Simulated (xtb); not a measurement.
# C5H9N (2-methylbutanenitrile): GFN2-xTB

What is the vertical singlet–triplet gap of C5H9N (2-methylbutanenitrile) at GFN2-xTB? 

The calculation is run with xtb 6.7.1.

7 further runs of the same task are left out: 7 set aside as unsound or not needed.

### Step 1. The system as given

C5H9N has 15 atoms, charge 0, and is taken as a singlet. As SMILES, `CCC(C)C#N`. The shape is that of a GFN2-xTB optimisation. This is one conformer, not always the lowest.

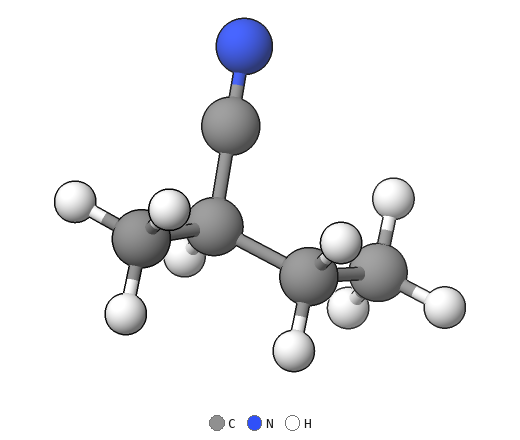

The structure, seen from a chosen angle (carbon grey, nitrogen blue, hydrogen white).

### Step 2. Energy and forces at GFN2-xTB

Input file geom.xyz:

```xyz
15
start
C     -1.56913    -0.64015     1.02274
C     -0.68840    -0.53588    -0.21647
C      0.64015     0.17830     0.07929
C      1.57538     0.16900    -1.13407
C      0.37947     1.54565     0.46784
N      0.16865     2.63157     0.75653
H     -2.50574    -1.13648     0.78103
H     -1.79444     0.34944     1.41461
H     -1.06946    -1.21256     1.80218
H     -1.21986     0.01012    -0.99954
H     -0.46598    -1.53587    -0.59620
H      1.13427    -0.31845     0.92403
H      2.50160     0.69329    -0.90864
H      1.10034     0.65765    -1.98234
H      1.81317    -0.85563    -1.41100
```

Command:

```sh
xtb geom.xyz --json --chrg 0 --grad > out.txt
```

The log of the run:

```text
* xtb version 6.7.1
[...]
          :  # basis functions                  33          :
[...]
          :  # electrons                        34          :
[...]
          :  Hamiltonian                  GFN2-xTB          :
[...]
          :  net charge                          0          :
          :  unpaired electrons                  0          :
[...]
   *** convergence criteria satisfied after 10 iterations ***
[...]
         ::                     SUMMARY                     ::
         :::::::::::::::::::::::::::::::::::::::::::::::::::::
         :: total energy             -18.181873391499 Eh    ::
         :: gradient norm              0.000397564749 Eh/a0 ::
         :: HOMO-LUMO gap              5.842261687362 eV    ::
         ::.................................................::
         :: SCC energy               -18.500495285170 Eh    ::
         :: -> isotropic ES            0.010691251227 Eh    ::
         :: -> anisotropic ES          0.004374977784 Eh    ::
         :: -> anisotropic XC          0.024008690188 Eh    ::
         :: -> dispersion             -0.008541665834 Eh    ::
         :: repulsion energy           0.318621893671 Eh    ::
         :: add. restraining           0.000000000000 Eh    ::
         :: total charge              -0.000000000000 e     ::
         :::::::::::::::::::::::::::::::::::::::::::::::::::::
[...]
        17        2.0000           -0.4178609             -11.3706 (HOMO)
        18                         -0.2031617              -5.5283 (LUMO)
[...]
     #   Z          covCN         q      C6AA      α(0)
     1   6 C        3.752    -0.103    22.532     6.769
     2   6 C        3.809    -0.048    21.434     6.590
     3   6 C        3.854    -0.007    20.665     6.466
     4   6 C        3.762    -0.098    22.416     6.749
     5   6 C        1.911     0.116    28.250     8.584
     6   7 N        0.911    -0.244    26.356     7.425
     7   1 H        0.925     0.040     2.448     2.447
     8   1 H        0.925     0.042     2.418     2.432
     9   1 H        0.925     0.036     2.509     2.477
    10   1 H        0.924     0.039     2.466     2.456
    11   1 H        0.924     0.038     2.480     2.463
    12   1 H        0.924     0.058     2.221     2.331
    13   1 H        0.925     0.044     2.394     2.420
    14   1 H        0.925     0.045     2.390     2.417
[...]
     #   Z sym  total        # sym  WBO       # sym  WBO       # sym  WBO
 ---------------------------------------------------------------------------
     1   6 C    3.996 --     2 C    1.021     9 H    0.988     7 H    0.986
                             8 H    0.986
     2   6 C    3.995 --     1 C    1.021    10 H    0.978    11 H    0.975
                             3 C    0.969
     3   6 C    3.995 --     5 C    1.037     4 C    0.982     2 C    0.969
                            12 H    0.939
     4   6 C    3.994 --    14 H    0.987    13 H    0.986    15 H    0.984
                             3 C    0.982
     5   6 C    3.941 --     6 N    2.852     3 C    1.037
     6   7 N    3.006 --     5 C    2.852
     7   1 H    0.998 --     1 C    0.986
     8   1 H    0.998 --     1 C    0.986
     9   1 H    0.999 --     1 C    0.988
[...]
molecular dipole:
                 x           y           z       tot (Debye)
 q only:        0.121      -0.974      -0.295
   full:        0.225      -1.410      -0.408       3.774
molecular quadrupole (traceless):
[...]
          | TOTAL ENERGY              -18.181873391499 Eh   |
          | GRADIENT NORM               0.000397564749 Eh/α |
          | HOMO-LUMO GAP               5.842261687362 eV   |
           -------------------------------------------------
[...]
```

Standard error:

```text
normal termination of xtb
```

Run time: 0.042 s. Hardware: 1 thread of Intel Xeon Platinum 8375C at 2.90GHz (Ice Lake), shared host.

### Step 3. The triplet at the same level

Input file start.xyz:

```xyz
15

C     -1.569130    -0.640150     1.022740
C     -0.688400    -0.535880    -0.216470
C      0.640150     0.178300     0.079290
C      1.575380     0.169000    -1.134070
C      0.379470     1.545650     0.467840
N      0.168650     2.631570     0.756530
H     -2.505740    -1.136480     0.781030
H     -1.794440     0.349440     1.414610
H     -1.069460    -1.212560     1.802180
H     -1.219860     0.010120    -0.999540
H     -0.465980    -1.535870    -0.596200
H      1.134270    -0.318450     0.924030
H      2.501600     0.693290    -0.908640
H      1.100340     0.657650    -1.982340
H      1.813170    -0.855630    -1.411000
```

Command:

```sh
xtb start.xyz -c 0 -u 2 --grad > run.log
```

The log of the run, cut to the lines that bear on the results:

```text
* xtb version 6.7.1
[...]
          :  # basis functions                  33          :
[...]
          :  # electrons                        34          :
[...]
          :  Hamiltonian                  GFN2-xTB          :
[...]
          :  net charge                          0          :
          :  unpaired electrons                  2          :
[...]
   *** convergence criteria satisfied after 11 iterations ***
[...]
         ::                     SUMMARY                     ::
         :::::::::::::::::::::::::::::::::::::::::::::::::::::
         :: total energy             -17.945720792392 Eh    ::
         :: gradient norm              0.265236497183 Eh/a0 ::
         :: HOMO-LUMO gap              0.038940141319 eV    ::
         ::.................................................::
         :: SCC energy               -18.264342686063 Eh    ::
         :: -> isotropic ES            0.012698245095 Eh    ::
         :: -> anisotropic ES          0.004495542985 Eh    ::
         :: -> anisotropic XC          0.011202044654 Eh    ::
         :: -> dispersion             -0.008454888207 Eh    ::
         :: repulsion energy           0.318621893671 Eh    ::
         :: add. restraining           0.000000000000 Eh    ::
         :: total charge               0.000000000000 e     ::
         :::::::::::::::::::::::::::::::::::::::::::::::::::::
[...]
        18        0.6799           -0.1592663              -4.3339 (HOMO)
        19        0.3201           -0.1578353              -4.2949 (LUMO)
[...]
molecular dipole:
                 x           y           z       tot (Debye)
 q only:        0.057      -1.249      -0.401
   full:        0.101      -1.404      -0.456       3.760
molecular quadrupole (traceless):
[...]
          | TOTAL ENERGY              -17.945720792392 Eh   |
          | GRADIENT NORM               0.265236497183 Eh/α |
          | HOMO-LUMO GAP               0.038940141319 eV   |
           -------------------------------------------------
[...]
```

Standard error:

```text
normal termination of xtb
```

Run time: 0.038 s. Hardware: 1 thread of Intel Xeon Platinum 8375C at 2.90GHz (Ice Lake), shared host.

### Step 4. What came out

At GFN2-xTB:

| quantity | value |
| --- | --- |
| singlet: total energy | -18.18187 Eh |
| singlet: dipole moment | 3.77 D |
| singlet: HOMO energy | -11.37 eV |
| singlet: LUMO energy | -5.53 eV |
| singlet: HOMO–LUMO gap | 5.84 eV |
| singlet: dispersion energy | -22.43 kJ/mol |
| singlet: largest force on an atom | 0.011 eV/Å |
| singlet: mean polarisability (D4 model) | 64.4 bohr³ |
| triplet: total energy | -17.94572 Eh |
| triplet: dipole moment | 3.76 D |
| triplet: HOMO energy (partly filled) | -4.33 eV |
| triplet: LUMO energy | -4.29 eV |
| triplet: dispersion energy | -22.20 kJ/mol |
| triplet: largest force on an atom | 9.841 eV/Å |
| triplet: mean polarisability (D4 model) | 64.2 bohr³ |
| vertical energy of the triplet above the singlet | 6.426 eV |

**Reading.** The method runs without spin polarisation, so open shells lack the exchange term that lowers high spin: such gaps come out too high and can have the wrong sign. At this shape the triplet lies 6.43 eV (148 kcal/mol) above the singlet. Mulliken charges (singlet) run from -0.24 on N6 to +0.12 on C5.
